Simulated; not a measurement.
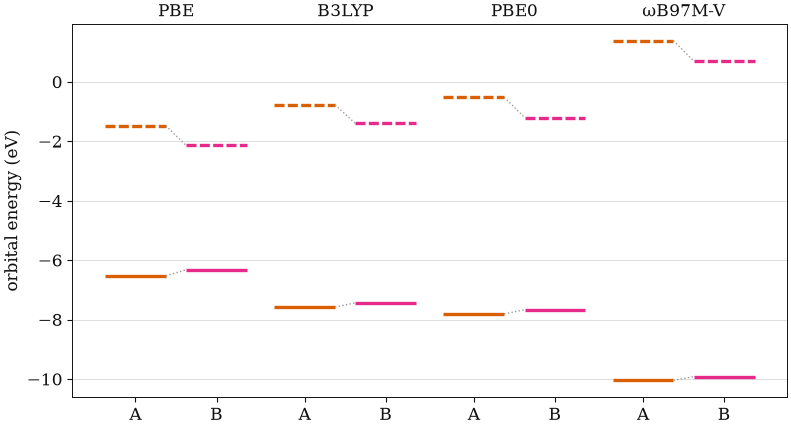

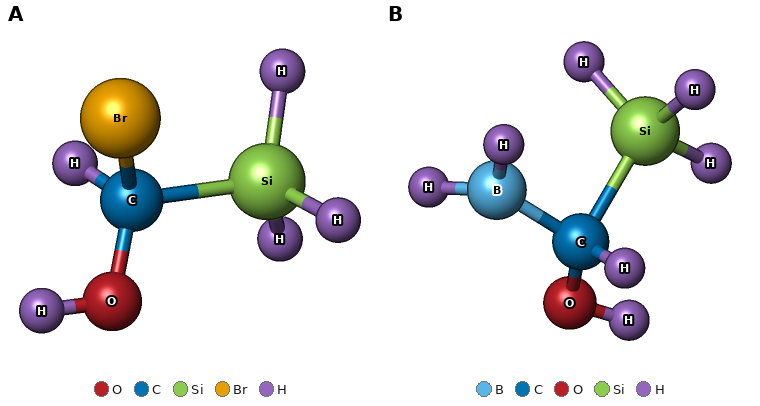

One change: A, CH₅BrOSi (SMILES O[C@H]([SiH3])Br), becomes B, CH₇BOSi (SMILES B[C@@H](O)[SiH3]). Br on C is replaced by BH₂. HOMO (solid) and LUMO (dashed) computed in def2-TZVPP at PBE0-D4/def2-TZVP geometries, both minima by their frequencies, gas phase. Empty levels above zero depend strongly on the basis.

**What does the change do to HOMO and LUMO?**

PBE: the HOMO rises by 0.21 eV, the LUMO falls by 0.67 eV, and the separation goes from 5.05 to 4.18 eV. B3LYP: the HOMO rises by 0.14 eV, the LUMO falls by 0.63 eV, and the separation goes from 6.80 to 6.04 eV. PBE0: the HOMO rises by 0.14 eV, the LUMO falls by 0.68 eV, and the separation goes from 7.29 to 6.47 eV. ωB97M-V: the HOMO rises by 0.13 eV, the LUMO falls by 0.69 eV, and the separation goes from 11.43 to 10.61 eV.

**Do the functionals agree on the effect?**

They agree on the direction for both levels; the HOMO shift lies between 0.13 and 0.21 eV and the LUMO shift between −0.69 and −0.63 eV, while the separations themselves differ by up to 6.4 eV between functionals.
